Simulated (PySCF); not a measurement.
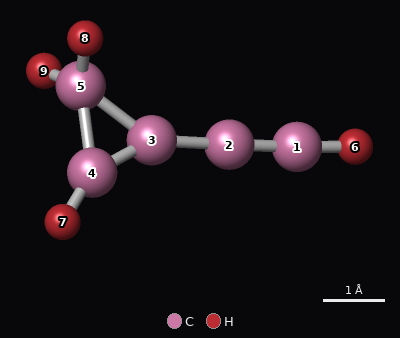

Starting structure of C$_{5}$H$_{4}$. The picture is a ball-and-stick view, seen at a tilt.

The start comes from GFN2-xTB. Its atoms were then displaced at random by about 0.01 Å.

Computed with PBE0-D3(BJ)/def2-SVP geometry optimisation, gas phase (PySCF 2.14.0, density-fitted response routines).

```xyz
9

C     2.3922    0.8531   -0.0554
C     1.2773    0.3694    0.0385
C    -0.0010   -0.1647    0.1122
C    -0.8135   -1.0406    0.5479
C    -1.4092   -0.0014   -0.3638
H     3.3266    1.3022   -0.1323
H    -1.0608   -1.9081    1.1269
H    -1.9960    0.8131    0.0520
H    -1.6579   -0.2401   -1.3599
```

**What does the optimiser find from here?**

Over 6 geometry steps the energy falls by 0.134 eV. The atom that moves furthest after the best rigid fit is H6 (0.058 Å). Largest moves by element: H 0.058 Å, C 0.035 Å. Some distances before and after: C5–H9 1.054 → 1.101 Å, C1–H6 1.040 → 1.074 Å, C3–C4 1.272 → 1.306 Å, C3–C5 1.495 → 1.511 Å. Among the angles between lasting bonds that change: C3–C4–H7 152.9° → 148.7°, C5–C4–H7 142.6° → 146.3°.

Step by step:

```csv
step,"E − E(0), eV"
0,0.0000
1,-0.1100
2,-0.1241
3,-0.1304
4,-0.1331
5,-0.1335
6,-0.1335
```

The structure at the end:

```xyz
9

C     2.4016    0.8689   -0.0544
C     1.2932    0.3788    0.0333
C     0.0075   -0.1574    0.1077
C    -0.8485   -1.0408    0.5453
C    -1.4219    0.0006   -0.3546
H     3.3844    1.2972   -0.1253
H    -1.0455   -1.9259    1.1445
H    -2.0343    0.8139    0.0650
H    -1.6786   -0.2526   -1.3953
```

After the run, drawn alike:

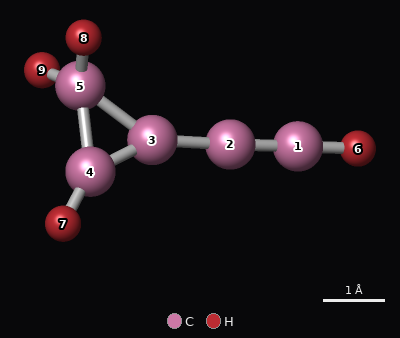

Run time: the PBE0-D3(BJ)/def2-SVP geometry optimisation behind this (9 atoms in its input) took 15 s of wall time on one thread of Arm Neoverse V1, with a peak memory of 0.36 GiB. The host was shared, so the time is rough.
